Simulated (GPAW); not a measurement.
# Polarising 2H-MoOS monolayer with a field along the normal

The dipole of the cell at several fields, atoms fixed. What does the strongest field give, and what length does the slope stand for?

How it was computed: GPAW 26.7.0, plane waves (500 eV), PAW setups, PBE, 12×12 mesh, a dipole layer in the vacuum; geometry relaxed without an applied field with GPAW. The cell's area is 7.70 Å², and e/ε0 = 180.95 V Å.

Results, with one row withheld:

| field (V/Å) | dipole (e Å) |
| --- | --- |
| −0.2 | −0.1141 |
| −0.1 | −0.0958 |
| −0.05 | −0.0866 |
| 0.05 | −0.0683 |
| 0.1 | −0.0591 |
| 0.2 | −0.0408 |
| 0.3 | ? |

Q: What is the dipole at 0.3 V/Å?

**Working.** A line through the 6 points has the slope α = 0.183 e Å per V/Å and the intercept p₀ = −0.0775 e Å (r.m.s. residual 1.5e−05). At 0.3 V/Å it gives p = −0.0775 + 0.183 × 0.3 = −0.0225 e Å; the run gives −0.0224 e Å, so the response stays linear to 0.2 % of the induced part. Dividing by ε0 and the area: α/(ε0 A) = 0.183 × 180.95 / 7.70 = 4.30 Å, against 2.79 Å between the outer nuclei. For a gapped layer this length is t(1 − 1/ε), so it fixes ε only once a thickness t is chosen.

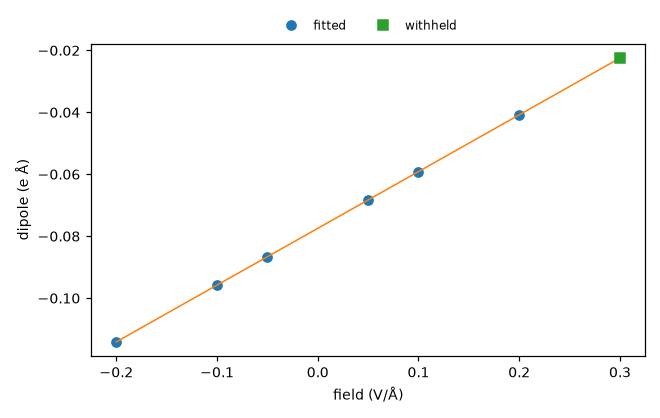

The line and the withheld run.

**Limits.** This is the electronic response alone; ions that move would add to it in polar layers. No run was spin-polarised, so magnetic states weren't tested. Layers with unlike faces were relaxed with their cell in a fully periodic cell without the dipole layer, so their atoms felt a small spurious field.

Measured cost of this study's runs, whether or not they are used above (GPAW, PBE, MoSO, 3 atoms, k-mesh 12×12), all on 1 thread of Intel Xeon Platinum 8259CL at 2.50GHz (Skylake/Cascade Lake), shared host:

| run | cutoff | runs | wall time |
| --- | --- | --- | --- |
| relaxation | 600 eV | 1 | 5 min |
| whole script | 500 eV | 8 | 39 s to 2.4 min each |
